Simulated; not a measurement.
# Equilibrium of SnH3F + C3H5 ⇌ SnH3 + C3H5F at process temperatures

Species: SnH3F `[F][SnH3]`, singlet; C3H5 (cyclopropyl) `[CH]1CC1`, doublet; SnH3 `[SnH3]`, doublet; C3H5F `FC1CC1`, singlet. A radical takes F: the energy is the difference in strength between the Sn–F bond broken and the C–F bond made.

The electronic reaction energy at CCSD(T)/def2-TZVPP is -18.1 kJ/mol. Shapes: PBE0-D4/def2-TZVP. Programs: an electronic-structure code. Enthalpy and entropy come from rigid-rotor, harmonic-oscillator sums on unscaled PBE0-D4/def2-TZVP wavenumbers, ideal gases at 1 bar. Symmetry numbers: SnH3F 3, C3H5 1, SnH3 3, C3H5F 1. R = 8.3145 J/(mol K).

```
T (K)  ΔH (kJ/mol)  ΔS (J/(mol K))
  700        -14.1           -14.9
 1000        -15.0           -16.0
 1300            ?               ?
```

Question: Work out ln K at 700 and 1000 K, and from these estimate it at 1300 K.

Answer: 
1. 700 K: ΔG = -14.1 − 700 × (-14.9)/1000 = -3.7 kJ/mol; ln K = −ΔG/RT = +0.64.
2. 1000 K: ΔG = -15.0 − 1000 × (-16.0)/1000 = +1.0 kJ/mol; ln K = −ΔG/RT = -0.12.
3. Slope against 1000/T: (-0.12 − (+0.64))/(1.0000 − 1.4286) = +1.77, that is −ΔH/R with ΔH near -15 kJ/mol.
4. 1300 K: ln K = +0.64 + (+1.77) × (0.7692 − 1.4286) = -0.53.

The full sums give ΔH = -15.6 kJ/mol, ΔS = -16.5 J/(mol K), ΔG = +5.8 kJ/mol and ln K = -0.54 at 1300 K, so the line is off by +0.01 in ln K; without rounding the miss is +0.02, from the change of ΔH with temperature. The products are favoured at 1 bar below about 940 K, give or take 630 K for 10 kJ/mol in the energy. An error of 10 kJ/mol in the energy moves ln K by 0.9 at 1300 K. Open shells run unrestricted. For atoms past krypton def2 sets carry core potentials with scalar relativity. Outer-core shells of Sn are correlated, in sets that cover them unevenly.

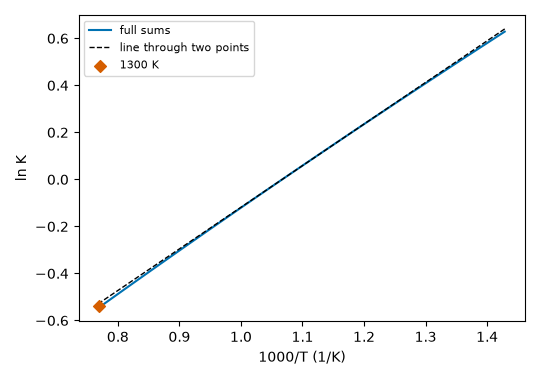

The van 't Hoff plot.

Wall times with 4 to 9 atoms in the input: CCSD(T)/def2-TZVPP single point (4 runs), 7.5 to 31 s each; PBE0-D4/def2-TZVP vibrational analysis (4 runs), 16 to 61 s each. They ran on 2 threads (processor not recorded). This isn't a like-for-like benchmark. The program was a development build.
